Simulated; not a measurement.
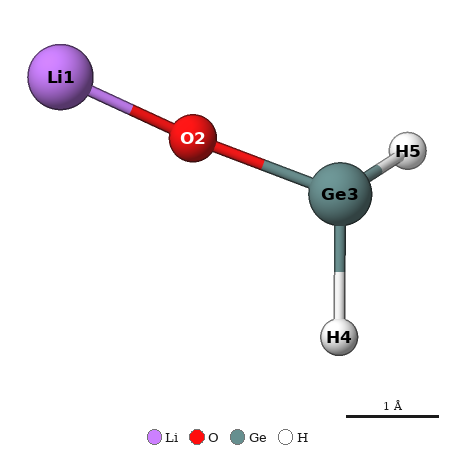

Orthographic view with a scale bar. The species is neutral and a spin doublet. Computed geometry: PBE0-D4/def2-TZVP optimisation. No frequency run is at hand to confirm it as a minimum.

Give an XYZ file in the frame of the picture: x to the right, y up, z towards the viewer, origin at the mean of the atomic positions.

```xyz
5
GeH2LiO
Li  -2.28   1.12   0.45
O   -0.82   0.45   0.24
Ge   0.79  -0.16   0.20
H    0.78  -1.73   0.20
H    1.53   0.31  -1.09
```

A run of the PBE0-D4/def2-TZVP relaxation behind this (5 atoms in its input) took 23 s of wall time on 2 threads of Arm Neoverse V1. The host was shared, and the program was a development build.
